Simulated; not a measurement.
Consider C₂H₈OSi.

```yaml
atoms:
  - { symbol: Si, position_ang: [-0.2867, -0.3080, -0.7837] }
  - { symbol: C, position_ang: [1.0610, 1.0858, 0.0951] }
  - { symbol: O, position_ang: [0.8847, -1.0205, -1.5452] }
  - { symbol: H, position_ang: [1.3143, 0.0853, -0.7376] }
  - { symbol: H, position_ang: [-1.2336, 0.5847, -1.5104] }
  - { symbol: C, position_ang: [-1.1402, -1.0414, 0.6864] }
  - { symbol: H, position_ang: [0.1910, 1.7546, 0.1392] }
  - { symbol: H, position_ang: [1.3529, 0.8000, 1.1037] }
  - { symbol: H, position_ang: [1.8444, 1.6873, -0.3736] }
  - { symbol: H, position_ang: [-1.7075, -0.2944, 1.2469] }
  - { symbol: H, position_ang: [-0.4314, -1.5377, 1.3515] }
  - { symbol: H, position_ang: [-1.8488, -1.7957, 0.3277] }
```

A transition-state structure; geometry: PBE0-D4/def2-TZVP.

These are results of an electronic-structure code, RKS PBE0-D4/def2-TZVPP, not measurements.

**What can the converged electron density and electron localisation function tell about the bonding?**

C–Si (1.85 Å): ρ at the midpoint is about 1 e/Å³; the ELF peaks at about 0.95 between the atoms, as expected for a covalent bond.
C–H (1.09 Å): the density is about 1.9 e/Å³ at the midpoint; the ELF climbs to about 1 towards the hydrogen, as it does in any bond to H: a covalent bond by its length.

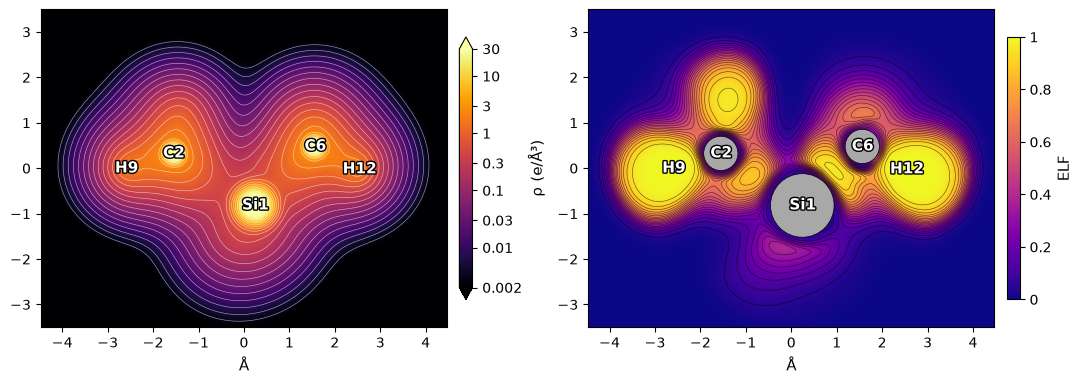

Computed electron density and electron localisation function on the plane of atoms Si1, C6 and H12, in this order. Grey discs cover the atomic cores in the ELF map. 

Run time: a run of the PBE0-D4/def2-TZVPP calculation behind this (12 atoms in its input) took 2.6 s (wall time) on 4 threads of Arm Neoverse V1. Command: `dft run in.yaml --threads 4 --pin off --events-out ev --progress --plain --max-ram 9574MiB`. The host was shared with other jobs. The program was a development build.
